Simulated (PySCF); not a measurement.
**SVWN5/def2-SVPD run of C2H4O (acetaldehyde)**

What is the vertical ionisation energy of C2H4O (acetaldehyde) at SVWN5/def2-SVPD? 

The results are computed with PySCF 2.14.0.

3 further runs of the same task are left out: 3 set aside as unsound or not needed.

### Step 1. The molecule

C2H4O has 7 atoms, charge 0, and is taken as a singlet. As SMILES, `CC=O`. The coordinates come from a GFN2-xTB relaxation.

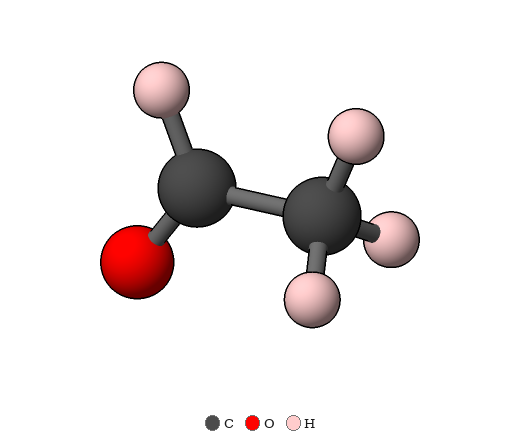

The structure, seen from a chosen angle (carbon dark grey, oxygen red, hydrogen pink).

### Step 2. The energy at SVWN5/def2-SVPD

File run.py:

```python
from pyscf import gto, dft

mol = gto.Mole()
mol.atom = '''
C   -0.508020   0.328100  -0.228290
C    0.673160  -0.419700   0.312500
O    1.208210  -1.341800  -0.233890
H   -1.346990  -0.359890  -0.325590
H   -0.276690   0.690390  -1.228750
H   -0.789060   1.158230   0.410870
H    1.039390  -0.055330   1.293150
'''
mol.verbose = 3
mol.basis = 'def2-svpd'
mol.charge = 0
mol.max_memory = 1860
mol.build()

ks = dft.RKS(mol, xc='svwn')
ks.conv_tol = 1e-10
ks.grids.level = 5
ks.kernel()
if not ks.converged:
    ks = ks.newton().run(ks.mo_coeff, ks.mo_occ)

etot = ks.e_tot
print('E = %.10f Eh' % etot)
```

On the command line:

```sh
$ OMP_NUM_THREADS=1 python run.py
```

Output:

```text
converged SCF energy = -152.445327736493
E = -152.4453277365 Eh
```

Run time: 13 s. Hardware: 1 thread of Intel Xeon Platinum 8488C (Sapphire Rapids), shared host; peak memory 0.32 GiB.

### Step 3. The doublet cation at the same level

File job.py:

```python
from pyscf import gto, dft

mol = gto.Mole()
mol.atom = [
    ('C', (-0.508020, 0.328100, -0.228290)),
    ('C', (0.673160, -0.419700, 0.312500)),
    ('O', (1.208210, -1.341800, -0.233890)),
    ('H', (-1.346990, -0.359890, -0.325590)),
    ('H', (-0.276690, 0.690390, -1.228750)),
    ('H', (-0.789060, 1.158230, 0.410870)),
    ('H', (1.039390, -0.055330, 1.293150)),
]
mol.charge = 1
mol.max_memory = 1860
mol.spin = 1
mol.basis = 'def2-svpd'
mol.verbose = 3
mol.build()

mf = dft.UKS(mol)
mf.xc = 'svwn'
mf.grids.level = 5
mf.conv_tol = 1e-10
mf.kernel()
if not mf.converged:
    mf = mf.newton().run(mf.mo_coeff, mf.mo_occ)

energy = mf.e_tot
print(f'total energy: {energy:.8f} hartree')
```

On the command line:

```sh
$ OMP_NUM_THREADS=1 python job.py
```

Output:

```text
converged SCF energy = -152.067907259252  <S^2> = 0.75331584  2S+1 = 2.0033131
total energy: -152.06790726 hartree
```

Run time: 15 s. Hardware: 1 thread of Intel Xeon Platinum 8488C (Sapphire Rapids), shared host; peak memory 0.32 GiB.

### Step 4. Outcome

At SVWN5/def2-SVPD:

```
                                          quantity          value
                       singlet C2H4O: total energy  -152.44533 Eh
                      singlet C2H4O: dipole moment         2.76 D
                        singlet C2H4O: HOMO energy       -6.09 eV
                        singlet C2H4O: LUMO energy       -2.38 eV
                      singlet C2H4O: HOMO–LUMO gap        3.71 eV
                      doublet cation: total energy  -152.06791 Eh
doublet cation: HOMO energy (highest over α and β)      -15.85 eV
 doublet cation: LUMO energy (lowest over α and β)      -14.49 eV
                              doublet cation: ⟨S²⟩          0.753
vertical ionisation energy (to the doublet cation)      10.270 eV
```

What this shows: Removing an electron at fixed nuclei costs 10.27 eV (991 kJ/mol). −ε(HOMO) before ionisation, 6.09 eV, is 4.18 eV below this ionisation energy. Mulliken charges (doublet cation) run from +0.02 on H7 to +0.22 on H4; in a basis this large or diffuse they mean little.
